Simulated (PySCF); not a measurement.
```xyz
17

C     4.2821   -0.4865    0.3250
C     3.1564   -0.3486   -0.0732
C     1.8301   -0.1882   -0.5108
C     0.7654   -0.0893    0.2907
Cl    0.9939   -0.1594    2.0104
Si   -1.0365    0.1305   -0.2647
C    -2.0372   -1.3484    0.3814
C    -1.6861    1.7588    0.4656
H     5.2685   -0.6082    0.6603
H     1.6768   -0.1419   -1.5804
H    -1.0267    0.1691   -1.7368
H    -1.6405   -2.2893    0.0118
H    -3.0766   -1.2834    0.0744
H    -2.0149   -1.3864    1.4669
H    -2.7105    1.9459    0.1583
H    -1.0848    2.6049    0.1465
H    -1.6663    1.7325    1.5514
```

Geometry: GFN2-xTB.

Level of theory: PBE0/pcSseg-1, SCF density, gas phase, non-relativistic (PySCF).

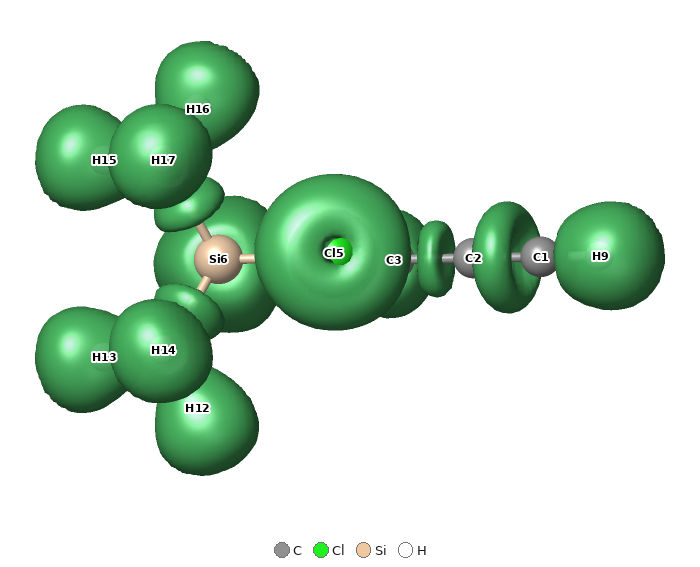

C6H9ClSi. Isosurface of the ELF at 0.8 (green), seen across its widest extent. Core shells and regions of very low density are left out.

> Identify the bonds, lone pairs and shells in this picture.

The ELF exceeds this value in three regions between bonded C–C atoms (shared pairs), one region between bonded C–Cl atoms (shared pairs), three regions between bonded C–Si atoms (shared pairs), nine regions around hydrogen nuclei and one ring or bowl of non-bonding electrons around Cl.

Values along some short contacts:
C–C (1.20 Å): the ELF peaks at about 0.85 between the atoms (a multiple bond). C–Cl (1.74 Å): the ELF peaks at about 0.90 between the atoms, as expected for localised, covalent bonding.

The PBE0/pcSseg-1 NMR shielding run behind this (17 atoms in its input) took 81 s of wall time on one thread of Arm Neoverse N1, with a peak memory of 0.85 GiB. The host was shared with other jobs, which can slow a run.
